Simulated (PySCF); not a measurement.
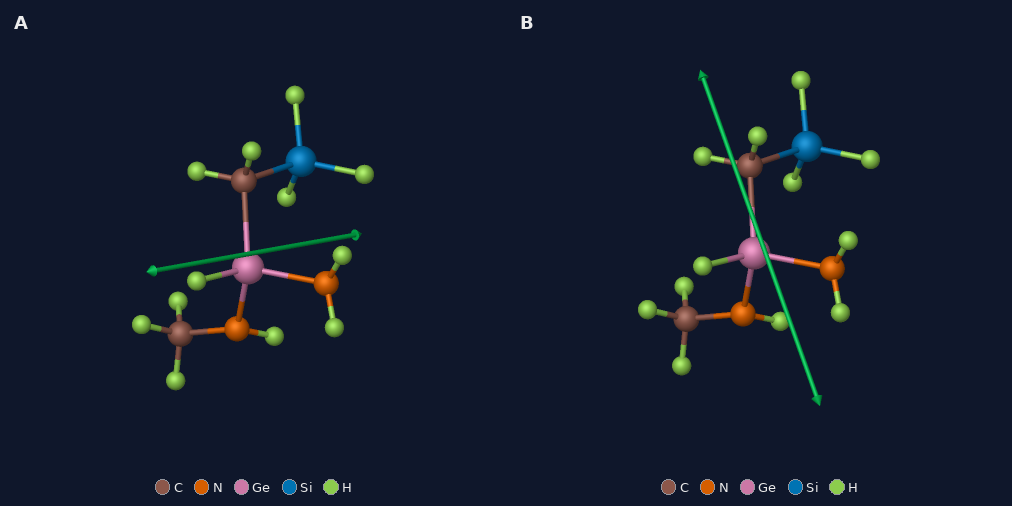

The double arrows show the directions of two transition dipoles from the ground state (lengths mean nothing). The computed structure is the end point of a GFN2-xTB optimisation. No frequency run is at hand to confirm it as a minimum. Properties computed with TDDFT CAM-B3LYP/def2-SVPD, vertical, gas phase, core orbitals frozen in the response (PySCF 2.14.0).

One belongs to singlet state 2 and one to singlet state 6. Which is which?

Answer. A: state 2, 6.41 eV (193 nm), oscillator strength 0.020, mainly HOMO−1 → LUMO (weight 0.57).
B: state 6, 7.37 eV (168 nm), oscillator strength 0.029, of mixed character, with the largest part HOMO → LUMO+5 (weight 0.33).

The geometry is semi-empirical. Around Ge, Si such bond lengths and angles can be off by a tenth of an ångström or more and by several degrees, and values that hang on the shape move with them.

The TDDFT CAM-B3LYP/def2-SVPD run behind this (18 atoms in its input) took 1.7 min on one thread of Intel Xeon at 2.7 GHz, with a peak memory of 1.1 GiB. The host was shared, so the time is rough.
